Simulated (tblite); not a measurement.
Energy and gradient calculation of CH6O2Si (charge +1)

The run: energy and gradient calculation of CH6O2Si, charge +1, multiplicity 2. Method and program: GFN2-xTB, R-SCC (tblite 0.8.0).

The geometry is that of the parent species in another charge or spin state. The geometry comes from this level: GFN2-xTB.

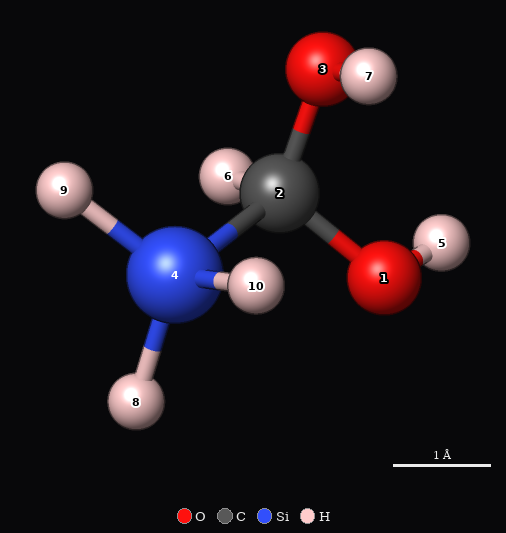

The structure as given in the input (ball-and-stick view, seen at a tilt; atoms are numbered from 1 in the order of the input). Bond lengths as drawn: C–H 1.10 Å, C–O 1.41 Å, C–Si 1.92 Å, H–O 0.96 to 0.97 Å and H–Si 1.46 to 1.47 Å.

### Results in brief

- outcome: converged
- total energy: −14.537548 hartree
- basis functions: 27
- largest force: 4.952 eV/Å
- hardware: 1 thread of Intel Xeon @ 2.50GHz (Skylake/Cascade Lake), 189 GiB of memory available, shared host
- peak memory: 0.067 GiB

### Notes

Also noted for this run: no spin polarisation.

### Input file (run.py)
```python
"""GFN2-xTB energy and gradient"""
import json
import numpy as np
from tblite.interface import Calculator
from tblite.interface import symbols_to_numbers

geometry = """
O     -0.743470     0.070660    -1.397830
C     -0.392400     0.520670    -0.111780
O      0.549000     1.567270    -0.176430
Si     0.268760    -1.031110     0.803500
H     -1.092380     0.804430    -1.919830
H     -1.260910     0.974640     0.384970
H      1.352200     1.233620    -0.593070
H     -0.785840    -2.038460     0.807770
H      0.661690    -0.620310     2.151890
H      1.443320    -1.481410     0.050810
"""
lines = [l.split() for l in geometry.strip().splitlines()]
symbols = [l[0] for l in lines]
numbers = np.array(symbols_to_numbers(symbols))
positions = np.array([l[1:4] for l in lines], float) / 0.52917721

calculator = Calculator("GFN2-xTB", numbers, positions, charge=1, uhf=1)
calculator.set("accuracy", 0.1)
sp = calculator.singlepoint()

print(f"Total energy: {sp.get('energy') * 2625.4996:.8f} kJ/mol")
eps = np.atleast_2d(sp.get("orbital-energies")) * 27.211386
occ = np.atleast_2d(sp.get("orbital-occupations"))
filled = occ.sum(axis=0) if eps.shape[0] == 1 else occ[0]
homo = np.nonzero(filled > 0.5)[0].max()
print(f"HOMO {eps[0, homo]:.4f} eV")
if homo + 1 < eps.shape[1]:
    print(f"LUMO {eps[0, homo + 1]:.4f} eV, gap {eps[0, homo + 1] - eps[0, homo]:.4f} eV")
mu = sp.get("dipole") * 2.541746
print(f"dipole: {np.linalg.norm(mu):.4f} D, components " + " ".join(f"{c:.4f}" for c in mu))
q = sp.get("charges")
g = sp.get("gradient")
print("atom     charge      dE/dx        dE/dy        dE/dz   (Eh/bohr)")
for i, s in enumerate(symbols):
    print(f"{s:<2}{i + 1:<3} {q[i]:9.4f} {g[i, 0]:12.7f} {g[i, 1]:12.7f} {g[i, 2]:12.7f}")
print(f"gradient norm {np.linalg.norm(g):.6f} Eh/bohr")
out = {k: np.asarray(sp.get(k)).tolist() for k in ("energy", "gradient", "charges", "dipole", "orbital-energies", "orbital-occupations")}
out.update(symbols=symbols, positions=(positions * 0.529177210903).tolist())
json.dump(out, open("results.json", "w"))
```

Launch command:
```bash
python run.py
```

### Log
```
------------------------------------------------------------
  cycle        total energy    energy error   density error
------------------------------------------------------------
      1     -14.29090291257  -1.4391533E+01   2.8099449E-01
      2     -14.49188581610  -2.0098290E-01   1.5103236E-01
      3     -14.52292520898  -3.1039393E-02   1.6509882E-01
      4     -14.53128070751  -8.3554985E-03   1.4294738E-01
      5     -14.45703626931   7.4244438E-02   1.1803349E-01
      6     -14.53548600808  -7.8449739E-02   4.0207279E-02
      7     -14.53671602467  -1.2300166E-03   2.9605177E-02
      8     -14.53701403043  -2.9800577E-04   1.9087950E-02
      9     -14.53727957189  -2.6554146E-04   1.3741755E-02
     10     -14.53747736513  -1.9779324E-04   6.4983740E-03
     11     -14.53751848511  -4.1119986E-05   4.6618046E-03
     12     -14.53753439692  -1.5911806E-05   3.0115244E-03
     13     -14.53754802107  -1.3624147E-05   4.5789438E-04
     14     -14.53754831783  -2.9676120E-07   2.5503848E-04
     15     -14.53754840675  -8.8925896E-08   1.4029782E-04
     16     -14.53754843229  -2.5532044E-08   2.4701344E-05
     17     -14.53754843238  -9.8774322E-11   1.8883641E-05
     18     -14.53754843271  -3.2493297E-10   5.8259781E-06
     19     -14.53754843276  -5.0025761E-11   2.2381603E-06
     20     -14.53754843277  -7.9989348E-12   1.1217828E-07
------------------------------------------------------------

 total:                                   0.025 sec
Total energy: -38168.32759521 kJ/mol
HOMO -17.1162 eV
LUMO -11.3335 eV, gap 5.7827 eV
dipole: 0.3680 D, components 0.1123 -0.2484 0.2471
atom     charge      dE/dx        dE/dy        dE/dz   (Eh/bohr)
O 1     -0.3803   -0.0095051    0.0020932   -0.0395623
C 2      0.1908    0.0068222   -0.0730536    0.0623778
O 3     -0.3232    0.0219084    0.0453518   -0.0183819
Si4      0.5349   -0.0179119    0.0397397   -0.0228249
H 5      0.3752   -0.0025618    0.0000166    0.0066296
H 6      0.1376   -0.0005650    0.0089212   -0.0084278
H 7      0.3679   -0.0057287   -0.0077398    0.0105371
H 8      0.0451    0.0059996   -0.0037314    0.0041984
H 9      0.0284    0.0014675   -0.0071737    0.0006945
H 10     0.0234    0.0000748   -0.0044239    0.0047594
gradient norm 0.129611 Eh/bohr
```

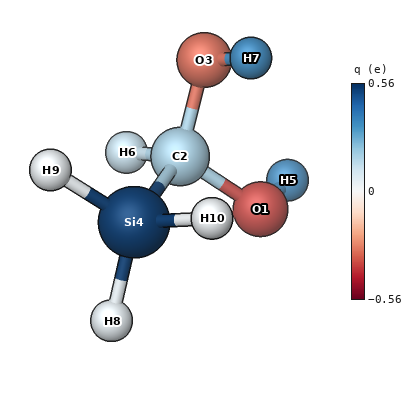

Mulliken charges, as the colour of each atom (ball-and-stick view, seen at a tilt; atoms are numbered from 1 in the order of the input). By element: O −0.38 to −0.32, C +0.19, Si +0.53 and H +0.02 to +0.38 e.

Run time: the tblite run behind this (10 atoms in its input) needed 0.46 s of wall time on one thread of Intel Xeon at 2.5 GHz (Skylake/Cascade Lake). The machine was shared with other jobs, which can slow a run.
